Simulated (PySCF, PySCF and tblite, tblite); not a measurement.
# C₄H₄F₂O₃: a path driven as rotation about a bond, and NMR exchange

How fast is rotation about a bond in C₄H₄F₂O₃ (`O=CO[C@@H](C=O)C(F)F`), and when do the exchanging lines merge?

Computed with tblite 0.8.0 (tight binding) and PySCF 2.14.0 (DFT, with response routines of our own); each step states its level. Atoms count from 0 throughout.

### Step 1. The starting structure

13 atoms, charge 0, multiplicity 1; geometry from: force field or distance geometry start.

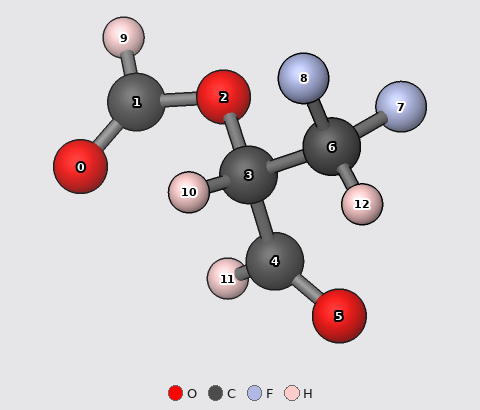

The starting geometry (oxygen red, carbon dark grey, fluorine light blue, hydrogen pink), atoms numbered.

### Step 2. GFN2-xTB relaxation, start minimum

The job: settings as JSON, then the geometry in Å.

```
{"job": {"xc": "GFN2-xTB", "basis": "xTB", "kind": "relax"}, "charge": 0, "multiplicity": 1}
O      2.434900    -0.662400    -0.581800
C      2.042800    -0.397000     0.539600
O      0.808200    -0.011100     0.891400
C     -0.105500     0.195900    -0.224600
C     -0.624700    -1.135000    -0.735100
O     -1.784900    -1.326200    -1.112900
C     -1.277300     1.045300     0.231200
F     -1.786500     0.576700     1.405400
F     -0.830600     2.300400     0.499400
H      2.666600    -0.472500     1.458900
H      0.412900     0.702600    -1.033500
H      0.125700    -1.933300    -0.861800
H     -2.086100     1.117100    -0.493900
```

Command:

```sh
> OMP_NUM_THREADS=1 python ens_run.py task.json out
```

One launch serves the whole session.

Log:

```text
step      E/eV     max force
  0    -876.81717    3.130
  1    -876.85585    4.272
  2    -876.97143    0.568
  3    -876.97794    0.260
  4    -876.98279    0.466
  5    -876.98556    0.214
  6    -876.98763    0.164
  7    -876.98946    0.148
  8    -876.99092    0.165
  9    -876.99237    0.113
 10    -876.99334    0.073
 11    -876.99428    0.087
 12    -876.99566    0.147
 13    -876.99793    0.166
 14    -877.00078    0.157
 15    -877.00337    0.142
 16    -877.00592    0.143
 17    -877.00838    0.173
 18    -877.01051    0.187
 19    -877.01257    0.153
 20    -877.01440    0.102
 21    -877.01598    0.096
 22    -877.01717    0.094
 23    -877.01809    0.162
 24    -877.01868    0.102
 25    -877.01997    0.143
 26    -877.02140    0.148
 27    -877.02346    0.099
 28    -877.02458    0.109
 29    -877.02602    0.156
 30    -877.02731    0.165
 31    -877.02861    0.120
 32    -877.02966    0.102
 33    -877.03059    0.098
 34    -877.03115    0.117
 35    -877.03150    0.056
 36    -877.03172    0.051
 37    -877.03197    0.048
 38    -877.03213    0.046
 39    -877.03232    0.031
 40    -877.03243    0.024
 41    -877.03253    0.027
 42    -877.03262    0.029
 43    -877.03273    0.030
 44    -877.03287    0.032
 45    -877.03303    0.038
 46    -877.03322    0.033
 47    -877.03342    0.042
 48    -877.03361    0.051
 49    -877.03380    0.053
 50    -877.03402    0.049
 51    -877.03433    0.078
 52    -877.03479    0.090
 53    -877.03542    0.109
 54    -877.03602    0.067
 55    -877.03644    0.062
 56    -877.03679    0.044
 57    -877.03708    0.077
 58    -877.03734    0.069
 59    -877.03770    0.084
 60    -877.03804    0.081
 61    -877.03844    0.068
 62    -877.03891    0.055
 63    -877.03950    0.075
 64    -877.04017    0.084
 65    -877.04017    0.271
 66    -877.04144    0.111
 67    -877.04217    0.080
 68    -877.04318    0.278
 69    -877.04375    0.053
 70    -877.04417    0.073
 71    -877.04449    0.113
 72    -877.04474    0.087
 73    -877.04497    0.023
 74    -877.04509    0.059
 75    -877.04523    0.040
 76    -877.04541    0.027
 77    -877.04547    0.033
 78    -877.04554    0.023
 79    -877.04564    0.021
 80    -877.04569    0.020
 81    -877.04579    0.022
 82    -877.04587    0.032
 83    -877.04598    0.043
 84    -877.04609    0.031
 85    -877.04622    0.043
 86    -877.04632    0.039
 87    -877.04643    0.027
 88    -877.04656    0.028
 89    -877.04669    0.022
 90    -877.04678    0.016
 91    -877.04683    0.015
 92    -877.04685    0.015
 93    -877.04687    0.015
 94    -877.04691    0.017
 95    -877.04697    0.022
 96    -877.04704    0.029
 97    -877.04712    0.036
 98    -877.04722    0.034
 99    -877.04736    0.031
100    -877.04754    0.036
101    -877.04771    0.038
102    -877.04784    0.035
103    -877.04791    0.023
104    -877.04796    0.016
105    -877.04798    0.013
106    -877.04801    0.011
107    -877.04802    0.010
108    -877.04803    0.009
109    -877.04804    0.012
110    -877.04805    0.007
111    -877.04806    0.005
112    -877.04806    0.004
113    -877.04806    0.001
```

Hardware: 1 thread of Intel Xeon at 2.50GHz, shared host.

The energy fell by 0.231 eV, and the atoms moved 0.44 Å (root mean square).

### Step 3. Relaxed scan, rotation

The job: settings as JSON, then the geometry in Å.

```
{"job": {"xc": "GFN2-xTB", "basis": "xTB", "coordinate": [["t", [0, 1, 2, 3], 0.5], ["t", [9, 1, 2, 3], 0.5]], "kind": "drive"}, "charge": 0, "multiplicity": 1}
O      2.532066     0.355565    -0.443247
C      2.076162    -0.124687     0.546952
O      0.791210    -0.407223     0.760910
C     -0.125720    -0.052477    -0.263217
C     -0.880851    -1.275846    -0.759181
O     -1.860493    -1.218629    -1.437203
C     -1.116816     1.007808     0.248089
F     -1.691542     0.605935     1.398096
F     -0.478522     2.164634     0.517364
H      2.647315    -0.422265     1.437452
H      0.438250     0.390344    -1.103520
H     -0.427695    -2.225022    -0.427542
H     -1.907750     1.202348    -0.492681
```

Log:

```text
point  coordinate     E/eV
  0    101.800     -877.00842
  1    116.300     -876.89575
  2    130.900     -876.72921
  3    145.900     -876.54055
  4    161.300     -876.37703
  5    177.100     -876.27758
  6    192.900     -876.27215
  7    208.400     -876.34840
  8    223.500     -876.45886
  9    238.400     -876.57023
 10    253.100     -876.64981
 11    267.700     -876.69099
```

Hardware: 1 thread of Intel Xeon at 2.50GHz, shared host.

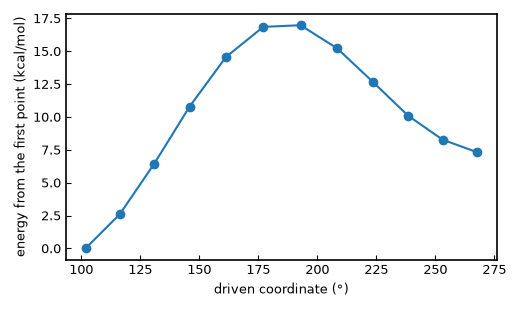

Energy along the scan.

### Step 4. Nudged elastic band, leg 1

The job, as its differences from that of step 3:

```diff
@@ -1,2 +1,2 @@
-{"job": {"xc": "GFN2-xTB", "basis": "xTB", "coordinate": [["t", [0, 1, 2, 3], 0.5], ["t", [9, 1, 2, 3], 0.5]], "kind": "drive"}, "charge": 0, "multiplicity": 1}
+{"job": {"xc": "GFN2-xTB", "basis": "xTB", "kind": "neb"}, "charge": 0, "multiplicity": 1}
 O      2.532066     0.355565    -0.443247
```

Log:

```text
image   E - E0 / eV
  0       0.0000
  1       0.2710
  2       0.7843
  3       0.5152
  4       0.3530
  5       0.3072
  6       0.2687
```

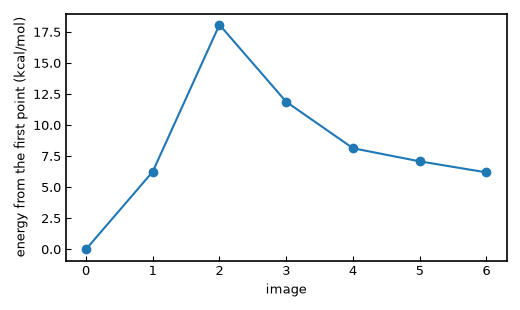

Energy along the band.

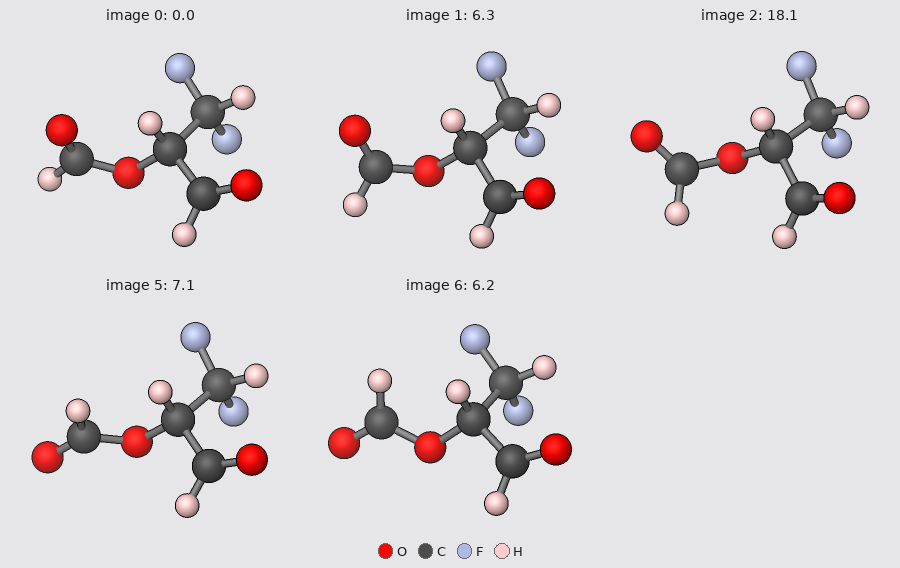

Images along the band, with energies in kcal/mol.

### Step 5. Saddle search, leg 1

The job: settings as JSON, then the geometry in Å.

```
{"job": {"xc": "GFN2-xTB", "basis": "xTB", "kind": "saddle"}, "charge": 0, "multiplicity": 1}
O      3.004344     0.487426     0.202647
C      2.134523    -0.277137     0.438662
O      0.860174     0.097880     0.769597
C     -0.108378     0.136048    -0.255541
C     -0.695284    -1.240616    -0.557296
O     -1.516100    -1.436822    -1.401075
C     -1.265001     1.053236     0.199994
F     -1.765668     0.636882     1.377115
F     -0.837433     2.314830     0.375014
H      2.273131    -1.375877     0.469853
H      0.299569     0.582400    -1.176314
H     -0.306791    -2.034852     0.102655
H     -2.077085     1.056601    -0.545312
```

Log:

```text
step      E/eV     max force
  0    -876.26381   0.0287
  1    -876.26402   0.3154
  2    -876.26444   0.0937
  3    -876.26415   0.0180
  4    -876.26447   0.0401
  5    -876.26431   0.0102
  6    -876.26447   0.0104
  7    -876.26464   0.0221
  8    -876.26479   0.0206
  9    -876.26491   0.0297
 10    -876.26493   0.0185
 11    -876.26493   0.0000
lowest wavenumbers (cm-1): -253.0 39.6 57.3 75.9 147.9 188.6
```

Hardware: 1 thread of Intel Xeon at 2.50GHz, shared host.

Point group C1; 1 imaginary mode, 253i cm⁻¹, carried by H9, O0, C1, O2. Steps downhill from it reached both ends.

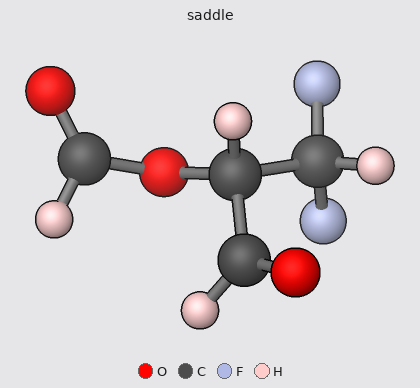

The saddle point.

### Step 6. Shieldings, start: PBE0/pcSseg-1

The job: settings as JSON, then the geometry in Å.

```
{"job": {"kind": "nmr", "xc": "PBE0", "basis": "pcSseg-1", "pop": false}, "charge": 0, "multiplicity": 1}
O      2.532066     0.355565    -0.443247
C      2.076162    -0.124687     0.546952
O      0.791210    -0.407223     0.760910
C     -0.125720    -0.052477    -0.263217
C     -0.880851    -1.275846    -0.759181
O     -1.860493    -1.218629    -1.437203
C     -1.116816     1.007808     0.248089
F     -1.691542     0.605935     1.398096
F     -0.478522     2.164634     0.517364
H      2.647315    -0.422265     1.437452
H      0.438250     0.390344    -1.103520
H     -0.427695    -2.225022    -0.427542
H     -1.907750     1.202348    -0.492681
```

Log:

```text
coarse grid: 12256 points
cycle   1  E = -579.1231883637  dE =  1.712e+00  |g| = 1.273e+00  |ddm| = 3.227e+00
cycle   2  E = -578.2573935256  dE =  8.658e-01  |g| = 2.500e+00  |ddm| = 2.675e+00
cycle   3  E = -579.3971451531  dE = -1.140e+00  |g| = 3.427e-01  |ddm| = 2.108e+00
cycle   4  E = -579.4162191413  dE = -1.907e-02  |g| = 1.284e-01  |ddm| = 2.848e-01
cycle   5  E = -579.4188089167  dE = -2.590e-03  |g| = 2.985e-02  |ddm| = 7.438e-02
cycle   6  E = -579.4189412379  dE = -1.323e-04  |g| = 1.458e-02  |ddm| = 2.454e-02
cycle   7  E = -579.4189777089  dE = -3.647e-05  |g| = 3.476e-03  |ddm| = 9.337e-03
cycle   8  E = -579.4189798488  dE = -2.140e-06  |g| = 8.960e-04  |ddm| = 3.042e-03
final grid: 123152 points
cycle   9  E = -579.5164771146  dE = -1.994e-05  |g| = 1.555e-02  |ddm| = 2.380e-02
cycle  10  E = -579.5163841760  dE =  9.294e-05  |g| = 2.759e-02  |ddm| = 2.443e-02
cycle  11  E = -579.5165173539  dE = -1.332e-04  |g| = 3.237e-03  |ddm| = 1.734e-02
cycle  12  E = -579.5165191969  dE = -1.843e-06  |g| = 3.110e-04  |ddm| = 2.180e-03
cycle  13  E = -579.5165192091  dE = -1.228e-08  |g| = 1.681e-04  |ddm| = 3.183e-04
cycle  14  E = -579.5165192137  dE = -4.572e-09  |g| = 7.123e-05  |ddm| = 1.404e-04
cycle  15  E = -579.5165192146  dE = -8.752e-10  |g| = 1.488e-05  |ddm| = 4.729e-05
converged SCF energy = -579.5165192146

GIAO shielding tensors (ppm)
atom      isotropic    diamagn.    paramagn.     s11        s22        s33       span
  0 O      -99.154     401.610    -500.764   -379.095   -232.045    313.680    692.775
  1 C       22.131     246.174    -224.043    -86.044     75.555     76.882    162.926
  2 O      135.575     399.638    -264.063    -36.998    212.369    231.353    268.350
  3 C      108.437     253.559    -145.122     89.084    104.211    132.015     42.932
  4 C      -18.438     247.863    -266.301   -104.519    -30.435     79.640    184.159
  5 O     -368.299     396.905    -765.204  -1033.068   -458.291    386.462   1419.529
  6 C       66.554     236.754    -170.200     52.909     63.660     83.093     30.184
  7 F      320.786     472.479    -151.693    219.320    330.271    412.766    193.446
  8 F      318.519     472.560    -154.041    204.183    329.991    421.383    217.200
  9 H       23.312      26.280      -2.968     19.114     23.648     27.174      8.060
 10 H       25.476      32.191      -6.715     21.800     26.566     28.062      6.262
 11 H       21.837      28.265      -6.428     19.398     20.627     25.485      6.087
 12 H       25.051      28.317      -3.266     22.675     23.852     28.626      5.951
```

Run time: 67 s. Hardware: 1 thread of Intel Xeon at 2.50GHz, shared host; peak memory 0.78 GiB.

Key values: HOMO -8.36 eV, LUMO -1.66 eV; dipole 1.56 D.

(Continued in part 2 of 2.)
